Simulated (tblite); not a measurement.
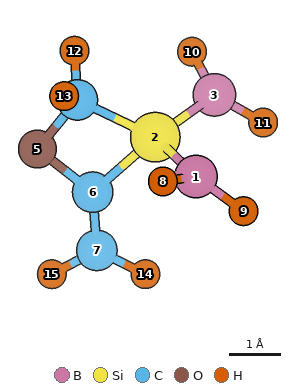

C$_{3}$H$_{8}$B$_{2}$OSi, before the relaxation. A ball-and-stick model, seen from a free direction.

Computed with GFN2-xTB geometry optimisation, gas phase in tblite.

```xyz
15

B     1.3965   -1.0875   -1.3540
Si   -0.1535   -0.4625   -0.3531
B    -1.1464   -1.7716    0.6873
C    -1.0867    0.7951   -1.1014
O    -0.7059    1.8737   -0.2445
C     0.1711    1.0863    0.5808
C     0.9386    1.3734    1.6259
H     1.7291   -0.4752   -2.3063
H     2.1812   -1.7872   -0.8193
H    -2.3004   -1.5609    0.9127
H    -0.5731   -2.5236    1.3775
H    -2.1805    0.5916   -1.0121
H    -0.7744    0.9742   -2.1309
H     1.5290    0.5932    2.0994
H     0.9711    2.3890    2.0161
```

Q: Predict the outcome.

A: The largest moves after the best rigid fit, 0.82 Å, are those of H8 and H10. Largest moves by element: H 0.82 Å, O 0.20 Å, Si 0.16 Å, C 0.12 Å, B 0.09 Å. Some distances before and after: Si2–C4 1.736 → 1.968 Å, Si2–C6 1.837 → 1.936 Å, O5–C6 1.439 → 1.370 Å, B3–H10 1.195 → 1.169 Å. Among the angles between lasting bonds that change: C4–O5–C6 95.4° → 103.4°, O5–C6–C7 133.3° → 125.3°, B1–Si2–B3 117.7° → 124.9°. Among other motions, torsion angles change about B1–Si2 by about 40°, Si2–B3 by about 40°. Over 67 geometry steps the energy falls by 1.200 eV.

Step by step:

```
step  E − E(0), eV
   0        0.0000
   1       -0.6476
   2       -0.7553
   3       -0.8900
   4       -0.9678
   5       -1.0486
   6       -1.0710
   7       -1.0864
   8       -1.1026
   9       -1.1201
  10       -1.1307
  13       -1.1425
  16       -1.1490
  19       -1.1536
  22       -1.1563
  25       -1.1580
  28       -1.1596
  31       -1.1662
  34       -1.1753
  37       -1.1847
  40       -1.1904
  43       -1.1926
  46       -1.1943
  49       -1.1947
  52       -1.1953
  55       -1.1964
  58       -1.1972
  61       -1.1985
  64       -1.1997
  67       -1.1998
```

The structure at the end:

```xyz
15

B     1.4463   -1.1253   -1.4015
Si   -0.0847   -0.6039   -0.3107
B    -1.1949   -1.8376    0.7144
C    -1.1004    0.9004   -1.0715
O    -0.5725    1.8195   -0.1058
C     0.2510    1.0373    0.6606
C     0.9637    1.4593    1.6933
H     1.3890   -1.1768   -2.5683
H     2.4681   -1.3984   -0.9033
H    -2.2596   -2.1611    0.3555
H    -0.8139   -2.2834    1.7258
H    -2.1902    0.8767   -0.9927
H    -0.8402    1.2405   -2.0771
H     1.5855    0.7747    2.2398
H     0.9485    2.4862    2.0195
```

The end point in the same view:

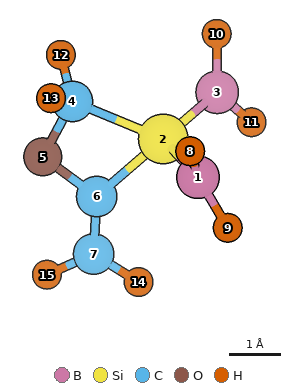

Timing: the GFN2-xTB geometry optimisation behind this (15 atoms in its input) took 0.73 s of wall time on one thread of Arm Neoverse N1, with a peak memory of 0.18 GiB. The host was shared, so the time is rough.
